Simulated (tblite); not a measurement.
Run report: C6H12Si, geometry relaxation (part 1 of 2)

The run: geometry relaxation of C6H12Si. Method and program: GFN2-xTB geometry optimisation, gas phase (tblite 0.8.0).

It belongs to a series of runs on one base structure; here: H on C replaced by nPr.

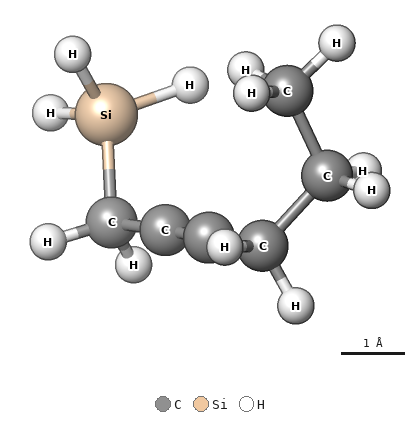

*The starting structure (ball-and-stick view, seen at a tilt).*

### Summary

| quantity | value |
| --- | --- |
| outcome | converged |
| total energy | −561.4610 eV |
| hardware | 1 CPU thread, shared host |
| wall time | 1.6 s |
| peak memory | 0.18 GiB |

### Input
```
{"job": {"kind": "relax", "xc": "GFN2-xTB", "basis": "xTB"}, "charge": 0, "multiplicity": 1}
C     -1.853200     1.682300     0.411000
C     -2.321200     0.477600    -0.400300
C     -1.355300     0.117900    -1.530500
C     -0.076500    -0.384300    -1.054700
C      0.976200    -0.810500    -0.637500
C      2.263300    -1.323600    -0.163300
Si     2.669900    -0.849700     1.594000
H     -0.902600     1.503100     0.920500
H     -1.739600     2.558000    -0.232800
H     -2.608300     1.926400     1.183500
H     -2.438300    -0.385400     0.282200
H     -3.309300     0.685400    -0.810300
H     -1.207000     1.000100    -2.160500
H     -1.831600    -0.644100    -2.164900
H      2.269400    -2.406900    -0.242900
H      3.064600    -0.956400    -0.803600
H      1.655200    -1.382500     2.548400
H      2.746200     0.618200     1.758600
H      3.988100    -1.416400     1.990100
```

The first line tells a small driver script what to run in tblite; the rest is the geometry in Å.

Run as:
```bash
OMP_NUM_THREADS=1 python <driver script> task.json out
```

### Log
```
step      E/eV     max force
  0    -561.36562    1.561
  1    -561.40532    1.906
  2    -561.40475    1.985
  3    -561.43051    0.176
  4    -561.43308    0.152
  5    -561.43894    0.322
  6    -561.44164    0.257
  7    -561.44444    0.133
  8    -561.44568    0.126
  9    -561.44670    0.119
 10    -561.44764    0.094
 11    -561.44846    0.085
 12    -561.44892    0.044
 13    -561.44918    0.042
 14    -561.44942    0.032
 15    -561.44966    0.041
 16    -561.44987    0.032
 17    -561.45003    0.029
 18    -561.45017    0.029
 19    -561.45032    0.038
 20    -561.45048    0.049
 21    -561.45064    0.051
 22    -561.45082    0.041
 23    -561.45104    0.044
 24    -561.45128    0.035
 25    -561.45150    0.036
 26    -561.45171    0.036
 27    -561.45198    0.049
 28    -561.45234    0.062
 29    -561.45272    0.050
 30    -561.45302    0.037
 31    -561.45324    0.034
 32    -561.45352    0.053
 33    -561.45396    0.068
 34    -561.45458    0.075
 35    -561.45526    0.057
 36    -561.45589    0.055
 37    -561.45643    0.054
 38    -561.45688    0.053
 39    -561.45722    0.040
 40    -561.45746    0.042
 41    -561.45765    0.036
 42    -561.45786    0.038
 43    -561.45814    0.036
 44    -561.45842    0.039
 45    -561.45866    0.039
 46    -561.45884    0.035
 47    -561.45899    0.036
 48    -561.45912    0.031
 49    -561.45923    0.031
 50    -561.45934    0.027
 51    -561.45945    0.026
 52    -561.45957    0.027
 53    -561.45968    0.027
 54    -561.45976    0.028
 55    -561.45985    0.025
 56    -561.45997    0.032
 57    -561.46012    0.036
 58    -561.46029    0.035
 59    -561.46045    0.035
 60    -561.46059    0.030
 61    -561.46071    0.028
 62    -561.46081    0.021
 63    -561.46086    0.019
 64    -561.46091    0.017
 65    -561.46096    0.018
 66    -561.46100    0.015
 67    -561.46102    0.010
```

### Trajectory as extended XYZ (Å, eV, eV/Å), 25 of the 68 frames kept, from step=0 to step=67
```
19
Properties=species:S:1:pos:R:3:forces:R:3 step=0 energy=-561.36562
C    -1.8532    1.6823    0.4110   -0.3370   0.2660   0.3750
C    -2.3212    0.4776   -0.4003    0.0990  -0.2770   0.6490
C    -1.3553    0.1179   -1.5305   -0.1770  -0.1440  -0.1780
C    -0.0765   -0.3843   -1.0547    0.8690  -0.3000   0.3970
C     0.9762   -0.8105   -0.6375   -0.4140   0.2040  -0.2230
C     2.2633   -1.3236   -0.1633   -0.6100   0.1120  -0.7360
Si    2.6699   -0.8497    1.5940    0.1500   0.2960   1.5250
H    -0.9026    1.5031    0.9205   -0.1530  -0.1010  -0.2000
H    -1.7396    2.5580   -0.2328    0.0050  -0.1190   0.0750
H    -2.6083    1.9264    1.1835    0.3900  -0.1070  -0.3760
H    -2.4383   -0.3854    0.2822    0.1190   0.2450  -0.2660
H    -3.3093    0.6854   -0.8103   -0.0150   0.0650  -0.1470
H    -1.2070    1.0001   -2.1605    0.1590   0.0330   0.0310
H    -1.8316   -0.6441   -2.1649    0.1420  -0.0100   0.0900
H     2.2694   -2.4069   -0.2429   -0.0990  -0.2380  -0.1180
H     3.0646   -0.9564   -0.8036   -0.0170   0.0770  -0.2430
H     1.6552   -1.3825    2.5484    0.2480   0.1480  -0.3430
H     2.7462    0.6182    1.7586   -0.0510  -0.2420  -0.1040
H     3.9881   -1.4164    1.9901   -0.3080   0.0930  -0.2090
19
Properties=species:S:1:pos:R:3:forces:R:3 step=3 energy=-561.43051
C    -1.8584    1.6867    0.4174   -0.0160  -0.0180  -0.0290
C    -2.3196    0.4755   -0.3877    0.0290   0.0070   0.0050
C    -1.3555    0.1145   -1.5299   -0.0100   0.0210   0.0550
C    -0.0714   -0.3848   -1.0510    0.1060  -0.0210   0.0840
C     0.9769   -0.8096   -0.6400   -0.1020   0.0610  -0.0850
C     2.2514   -1.3210   -0.1756    0.0480   0.0270   0.1670
Si    2.6727   -0.8423    1.6314   -0.0350   0.0230   0.0280
H    -0.9078    1.4997    0.9138   -0.0110  -0.0790  -0.0740
H    -1.7399    2.5542   -0.2304   -0.0070  -0.0210   0.0050
H    -2.6003    1.9250    1.1765    0.0140   0.0310   0.0250
H    -2.4343   -0.3826    0.2778    0.0650  -0.0270   0.0120
H    -3.3064    0.6867   -0.8136    0.0850   0.0130  -0.0350
H    -1.2011    1.0002   -2.1582    0.1070  -0.0390   0.0800
H    -1.8271   -0.6466   -2.1627    0.0840  -0.0520   0.0610
H     2.2647   -2.4125   -0.2476   -0.1100   0.0110  -0.0850
H     3.0619   -0.9537   -0.8121   -0.1230   0.0370  -0.1140
H     1.6606   -1.3788    2.5397   -0.0480  -0.0010  -0.0040
H     2.7445    0.6128    1.7557   -0.0290   0.0340  -0.0170
H     3.9794   -1.4142    1.9834   -0.0490  -0.0060  -0.0800
19
Properties=species:S:1:pos:R:3:forces:R:3 step=6 energy=-561.44164
C    -1.8602    1.6852    0.4161    0.0110   0.0090   0.0340
C    -2.3165    0.4748   -0.3856   -0.0050  -0.0530   0.0020
C    -1.3527    0.1141   -1.5225    0.0900  -0.0450  -0.0080
C    -0.0697   -0.3823   -1.0431   -0.1240   0.0580   0.0190
C     0.9788   -0.8070   -0.6429    0.1860  -0.0470   0.1710
C     2.2520   -1.3175   -0.1641   -0.1050   0.0030  -0.1890
Si    2.6681   -0.8374    1.6393   -0.0400   0.0100  -0.0750
H    -0.9091    1.4885    0.9033    0.0520  -0.0330  -0.0020
H    -1.7407    2.5517   -0.2305    0.0010   0.0140  -0.0290
H    -2.5972    1.9288    1.1791    0.0250  -0.0020   0.0090
H    -2.4251   -0.3856    0.2790    0.0110   0.0070   0.0040
H    -3.2959    0.6881   -0.8191   -0.0360  -0.0180  -0.0330
H    -1.1857    0.9963   -2.1480    0.0460   0.0230   0.0060
H    -1.8150   -0.6537   -2.1537    0.0440  -0.0130   0.0380
H     2.2493   -2.4093   -0.2584   -0.0330   0.0570   0.0150
H     3.0437   -0.9490   -0.8260   -0.0470   0.0040   0.0290
H     1.6536   -1.3787    2.5390   -0.0630  -0.0020   0.0300
H     2.7399    0.6175    1.7532   -0.0290   0.0480   0.0040
H     3.9727   -1.4152    1.9718    0.0160  -0.0210  -0.0260
19
Properties=species:S:1:pos:R:3:forces:R:3 step=8 energy=-561.44568
C    -1.8598    1.6844    0.4165    0.0360  -0.0100  -0.0060
C    -2.3152    0.4724   -0.3851   -0.0090   0.0130  -0.0130
C    -1.3467    0.1124   -1.5188    0.0070   0.0160   0.0010
C    -0.0688   -0.3805   -1.0345    0.0140  -0.0010   0.0590
C     0.9813   -0.8044   -0.6374   -0.0890   0.0520   0.0730
C     2.2482   -1.3159   -0.1670    0.0070  -0.0100  -0.0420
Si    2.6629   -0.8346    1.6381   -0.0270  -0.0110  -0.0480
H    -0.9065    1.4806    0.8976    0.0340   0.0090   0.0120
H    -1.7411    2.5509   -0.2320    0.0070  -0.0120  -0.0030
H    -2.5941    1.9307    1.1815    0.0350  -0.0190   0.0040
H    -2.4198   -0.3873    0.2803   -0.0240   0.0030   0.0030
H    -3.2923    0.6874   -0.8240   -0.0330  -0.0460  -0.0060
H    -1.1745    0.9953   -2.1421    0.0130   0.0090  -0.0120
H    -1.8057   -0.6587   -2.1468    0.0290  -0.0070  -0.0030
H     2.2391   -2.4049   -0.2634    0.0030  -0.0270   0.0230
H     3.0320   -0.9458   -0.8323    0.0600   0.0160  -0.0010
H     1.6460   -1.3784    2.5401   -0.0080   0.0290  -0.0200
H     2.7355    0.6229    1.7522   -0.0330  -0.0050   0.0010
H     3.9698   -1.4169    1.9638   -0.0210   0.0010  -0.0210
19
Properties=species:S:1:pos:R:3:forces:R:3 step=11 energy=-561.44846
C    -1.8554    1.6826    0.4161    0.0000  -0.0120  -0.0140
C    -2.3160    0.4719   -0.3862   -0.0130   0.0070   0.0050
C    -1.3437    0.1136   -1.5166   -0.0450   0.0180   0.0100
C    -0.0713   -0.3774   -1.0234   -0.0040   0.0180   0.0180
C     0.9772   -0.7986   -0.6226    0.0040  -0.0010  -0.0070
C     2.2472   -1.3161   -0.1732    0.0410   0.0020   0.0740
Si    2.6571   -0.8342    1.6311    0.0200   0.0080   0.0320
H    -0.9003    1.4776    0.8956    0.0000   0.0090  -0.0210
H    -1.7400    2.5489   -0.2334    0.0190  -0.0110   0.0070
H    -2.5870    1.9288    1.1834    0.0310  -0.0150   0.0080
H    -2.4202   -0.3873    0.2808   -0.0160   0.0060  -0.0130
H    -3.2946    0.6808   -0.8270    0.0020  -0.0100   0.0210
H    -1.1666    0.9958   -2.1404   -0.0080  -0.0090  -0.0030
H    -1.7963   -0.6620   -2.1435    0.0150   0.0080  -0.0210
H     2.2340   -2.4055   -0.2635    0.0130  -0.0090  -0.0180
H     3.0327   -0.9425   -0.8357    0.0020  -0.0140  -0.0110
H     1.6405   -1.3741    2.5376    0.0030   0.0280  -0.0410
H     2.7281    0.6245    1.7515   -0.0310  -0.0330  -0.0120
H     3.9647   -1.4175    1.9563   -0.0330   0.0110  -0.0160
19
Properties=species:S:1:pos:R:3:forces:R:3 step=14 energy=-561.44942
C    -1.8537    1.6810    0.4150    0.0020   0.0020   0.0040
C    -2.3174    0.4719   -0.3861   -0.0040  -0.0100  -0.0030
C    -1.3449    0.1147   -1.5149    0.0280  -0.0150  -0.0010
C    -0.0721   -0.3744   -1.0171    0.0090   0.0070   0.0090
C     0.9769   -0.7968   -0.6177    0.0210  -0.0090  -0.0100
C     2.2492   -1.3159   -0.1704   -0.0210   0.0000  -0.0190
Si    2.6566   -0.8331    1.6317    0.0000   0.0000  -0.0030
H    -0.8977    1.4768    0.8923    0.0130  -0.0100  -0.0200
H    -1.7376    2.5473   -0.2334    0.0080   0.0050  -0.0050
H    -2.5813    1.9268    1.1854    0.0090  -0.0020   0.0170
H    -2.4219   -0.3872    0.2801   -0.0100  -0.0100   0.0040
H    -3.2960    0.6780   -0.8262   -0.0210   0.0170   0.0110
H    -1.1647    0.9954   -2.1399   -0.0190   0.0020   0.0030
H    -1.7914   -0.6625   -2.1443    0.0010   0.0080  -0.0100
H     2.2335   -2.4058   -0.2654    0.0160   0.0160   0.0000
H     3.0323   -0.9430   -0.8375   -0.0130  -0.0160   0.0170
H     1.6378   -1.3699    2.5330   -0.0290   0.0030  -0.0020
H     2.7221    0.6230    1.7501   -0.0180   0.0220  -0.0050
H     3.9606   -1.4172    1.9523    0.0280  -0.0100   0.0130
19
Properties=species:S:1:pos:R:3:forces:R:3 step=17 energy=-561.45003
C    -1.8521    1.6798    0.4144    0.0100  -0.0060   0.0020
C    -2.3192    0.4708   -0.3863    0.0000   0.0030   0.0050
C    -1.3437    0.1142   -1.5137   -0.0140   0.0080   0.0000
C    -0.0711   -0.3712   -1.0116   -0.0020  -0.0030  -0.0150
C     0.9784   -0.7965   -0.6168   -0.0220   0.0040  -0.0150
C     2.2490   -1.3158   -0.1691    0.0040  -0.0060  -0.0140
Si    2.6566   -0.8324    1.6321   -0.0060   0.0000   0.0010
H    -0.8938    1.4749    0.8867    0.0140  -0.0190  -0.0120
H    -1.7349    2.5466   -0.2339   -0.0150  -0.0050   0.0030
H    -2.5755    1.9248    1.1893    0.0110   0.0030   0.0020
H    -2.4249   -0.3884    0.2799   -0.0020  -0.0030   0.0020
H    -3.2994    0.6785   -0.8236    0.0090   0.0120   0.0000
H    -1.1663    0.9952   -2.1389   -0.0030   0.0090   0.0100
H    -1.7876   -0.6617   -2.1466    0.0050  -0.0080   0.0070
H     2.2356   -2.4045   -0.2667   -0.0020  -0.0210   0.0130
H     3.0311   -0.9455   -0.8368    0.0230   0.0170  -0.0040
H     1.6319   -1.3662    2.5289   -0.0160  -0.0020   0.0030
H     2.7149    0.6246    1.7481   -0.0050   0.0150  -0.0030
H     3.9613   -1.4180    1.9515    0.0080   0.0040   0.0160
19
Properties=species:S:1:pos:R:3:forces:R:3 step=20 energy=-561.45048
C    -1.8493    1.6780    0.4145    0.0050  -0.0080   0.0020
C    -2.3206    0.4702   -0.3855    0.0000   0.0010   0.0050
C    -1.3445    0.1147   -1.5129   -0.0120   0.0050   0.0010
C    -0.0715   -0.3690   -1.0104   -0.0030  -0.0050  -0.0160
C     0.9780   -0.7966   -0.6182    0.0170  -0.0140  -0.0060
C     2.2492   -1.3166   -0.1709    0.0140   0.0040   0.0170
Si    2.6555   -0.8317    1.6323   -0.0060   0.0070  -0.0030
H    -0.8884    1.4703    0.8805    0.0070  -0.0080  -0.0050
H    -1.7352    2.5453   -0.2339   -0.0080  -0.0080   0.0040
H    -2.5690    1.9238    1.1927    0.0190  -0.0030   0.0040
H    -2.4276   -0.3897    0.2800    0.0000   0.0060  -0.0030
H    -3.3007    0.6811   -0.8217    0.0120   0.0040  -0.0050
H    -1.1683    0.9968   -2.1366   -0.0010   0.0090   0.0040
H    -1.7844   -0.6622   -2.1472   -0.0090  -0.0040   0.0080
H     2.2371   -2.4063   -0.2655   -0.0060   0.0080   0.0010
H     3.0335   -0.9450   -0.8364   -0.0030   0.0020   0.0000
H     1.6250   -1.3639    2.5261    0.0130   0.0040  -0.0110
H     2.7087    0.6278    1.7461    0.0020  -0.0260  -0.0040
H     3.9626   -1.4176    1.9540   -0.0410   0.0260   0.0080
19
Properties=species:S:1:pos:R:3:forces:R:3 step=22 energy=-561.45082
C    -1.8466    1.6759    0.4148    0.0050  -0.0010   0.0040
C    -2.3215    0.4699   -0.3844    0.0070  -0.0050  -0.0070
C    -1.3460    0.1154   -1.5122    0.0300  -0.0130  -0.0030
C    -0.0714   -0.3681   -1.0112    0.0130  -0.0110  -0.0020
C     0.9783   -0.7977   -0.6207    0.0180  -0.0080   0.0020
C     2.2504   -1.3169   -0.1711   -0.0130   0.0090  -0.0040
Si    2.6539   -0.8306    1.6325   -0.0210   0.0030  -0.0190
H    -0.8835    1.4656    0.8750    0.0080   0.0040   0.0010
H    -1.7365    2.5436   -0.2334    0.0050  -0.0010   0.0000
H    -2.5624    1.9229    1.1958    0.0150  -0.0100   0.0180
H    -2.4296   -0.3904    0.2800   -0.0030   0.0010   0.0020
H    -3.3003    0.6838   -0.8207   -0.0050   0.0000  -0.0070
H    -1.1700    0.9989   -2.1342   -0.0060  -0.0010  -0.0010
H    -1.7827   -0.6631   -2.1468   -0.0210   0.0090   0.0060
H     2.2376   -2.4072   -0.2644    0.0010   0.0270  -0.0040
H     3.0352   -0.9443   -0.8363   -0.0160  -0.0130   0.0100
H     1.6206   -1.3619    2.5232    0.0120   0.0000  -0.0050
H     2.7043    0.6285    1.7441    0.0060  -0.0130  -0.0010
H     3.9603   -1.4149    1.9569   -0.0330   0.0220   0.0110
19
Properties=species:S:1:pos:R:3:forces:R:3 step=25 energy=-561.45150
C    -1.8400    1.6715    0.4159    0.0050   0.0040   0.0030
C    -2.3222    0.4686   -0.3833    0.0110  -0.0010  -0.0020
C    -1.3457    0.1152   -1.5111    0.0070  -0.0090  -0.0010
C    -0.0696   -0.3679   -1.0128   -0.0010  -0.0050   0.0010
C     0.9802   -0.8002   -0.6253   -0.0160   0.0180  -0.0020
C     2.2512   -1.3165   -0.1722   -0.0140  -0.0010  -0.0180
Si    2.6471   -0.8278    1.6299   -0.0200   0.0070   0.0020
H    -0.8721    1.4571    0.8639    0.0050   0.0200   0.0050
H    -1.7378    2.5399   -0.2324    0.0210   0.0070   0.0060
H    -2.5463    1.9188    1.2053    0.0090  -0.0220   0.0200
H    -2.4343   -0.3917    0.2800   -0.0010  -0.0050   0.0000
H    -3.3000    0.6888   -0.8197    0.0080  -0.0120  -0.0050
H    -1.1740    1.0025   -2.1296    0.0070  -0.0250  -0.0100
H    -1.7824   -0.6634   -2.1453   -0.0190   0.0150  -0.0080
H     2.2391   -2.4060   -0.2628    0.0070  -0.0060  -0.0110
H     3.0373   -0.9444   -0.8349    0.0010  -0.0060  -0.0080
H     1.6128   -1.3580    2.5168   -0.0170  -0.0140   0.0170
H     2.6959    0.6290    1.7398    0.0040   0.0360   0.0000
H     3.9509   -1.4062    1.9647    0.0050   0.0000   0.0120
19
Properties=species:S:1:pos:R:3:forces:R:3 step=28 energy=-561.45234
C    -1.8314    1.6670    0.4179    0.0090  -0.0050   0.0050
C    -2.3209    0.4671   -0.3822   -0.0050   0.0100   0.0190
C    -1.3450    0.1135   -1.5104   -0.0600   0.0150  -0.0070
C    -0.0691   -0.3686   -1.0154   -0.0320  -0.0050  -0.0130
C     0.9811   -0.8004   -0.6303    0.0030  -0.0010  -0.0070
C     2.2502   -1.3161   -0.1761    0.0340  -0.0080   0.0300
Si    2.6355   -0.8228    1.6271    0.0170   0.0190   0.0340
H    -0.8577    1.4516    0.8529    0.0090   0.0100   0.0050
H    -1.7352    2.5371   -0.2296    0.0040   0.0060   0.0270
H    -2.5258    1.9095    1.2199    0.0050  -0.0140  -0.0120
H    -2.4397   -0.3939    0.2798    0.0160   0.0020  -0.0070
H    -3.2979    0.6918   -0.8196    0.0230  -0.0060   0.0060
H    -1.1769    1.0019   -2.1272    0.0230  -0.0060  -0.0250
H    -1.7866   -0.6609   -2.1452   -0.0050  -0.0150  -0.0170
H     2.2419   -2.4054   -0.2634   -0.0100  -0.0240  -0.0160
H     3.0397   -0.9460   -0.8348    0.0070   0.0110  -0.0230
H     1.6010   -1.3562    2.5125   -0.0190  -0.0030   0.0050
H     2.6873    0.6354    1.7350   -0.0100   0.0110  -0.0040
H     3.9395   -1.3953    1.9761   -0.0090   0.0010  -0.0020
19
Properties=species:S:1:pos:R:3:forces:R:3 step=31 energy=-561.45324
C    -1.8200    1.6613    0.4213    0.0150  -0.0040   0.0070
C    -2.3194    0.4663   -0.3790    0.0090   0.0010  -0.0120
C    -1.3490    0.1124   -1.5107    0.0190  -0.0100  -0.0210
C    -0.0710   -0.3711   -1.0194    0.0000  -0.0290  -0.0020
C     0.9820   -0.8007   -0.6378    0.0030  -0.0110   0.0060
C     2.2517   -1.3161   -0.1781   -0.0080   0.0090   0.0020
Si    2.6233   -0.8147    1.6284    0.0020  -0.0040  -0.0070
H    -0.8394    1.4456    0.8400    0.0160  -0.0080   0.0120
H    -1.7319    2.5348   -0.2226   -0.0110   0.0130   0.0290
H    -2.5011    1.8970    1.2359   -0.0090   0.0010  -0.0120
H    -2.4434   -0.3966    0.2791    0.0270   0.0030   0.0020
H    -3.2933    0.6956   -0.8184   -0.0180   0.0170   0.0230
H    -1.1775    1.0003   -2.1273    0.0050   0.0020  -0.0210
H    -1.7924   -0.6600   -2.1471   -0.0060  -0.0140  -0.0050
H     2.2439   -2.4066   -0.2662   -0.0100   0.0190   0.0030
H     3.0424   -0.9466   -0.8372   -0.0100   0.0060   0.0120
H     1.5844   -1.3540    2.5078   -0.0020   0.0220  -0.0140
H     2.6754    0.6449    1.7288   -0.0230  -0.0090   0.0000
H     3.9255   -1.3827    1.9894    0.0010  -0.0030  -0.0020
19
Properties=species:S:1:pos:R:3:forces:R:3 step=34 energy=-561.45458
C    -1.8005    1.6525    0.4278   -0.0070   0.0100  -0.0100
C    -2.3148    0.4660   -0.3775    0.0380  -0.0010  -0.0290
C    -1.3523    0.1090   -1.5168    0.0550  -0.0280   0.0040
C    -0.0748   -0.3823   -1.0262    0.0210  -0.0080  -0.0160
C     0.9829   -0.8034   -0.6464   -0.0410   0.0150   0.0090
C     2.2530   -1.3143   -0.1789   -0.0590   0.0110  -0.0450
Si    2.6081   -0.8043    1.6292   -0.0220  -0.0230  -0.0400
H    -0.8108    1.4360    0.8263   -0.0270  -0.0110   0.0030
H    -1.7300    2.5355   -0.2046    0.0160   0.0120  -0.0030
H    -2.4703    1.8795    1.2538   -0.0010  -0.0180   0.0210
H    -2.4403   -0.3990    0.2782    0.0250   0.0080  -0.0120
H    -3.2903    0.7047   -0.8099    0.0060   0.0150   0.0360
H    -1.1760    0.9977   -2.1337   -0.0110  -0.0450   0.0120
H    -1.8017   -0.6628   -2.1516    0.0030   0.0230   0.0130
H     2.2436   -2.4046   -0.2692    0.0130   0.0170   0.0290
H     3.0440   -0.9450   -0.8382   -0.0080   0.0070   0.0320
H     1.5610   -1.3450    2.4978   -0.0010   0.0260  -0.0090
H     2.6527    0.6556    1.7203   -0.0210   0.0010   0.0050
H     3.9067   -1.3667    2.0066    0.0220  -0.0090   0.0030
```

Hardware: one thread of Intel Xeon at 2.5 GHz. The machine was shared with other jobs.
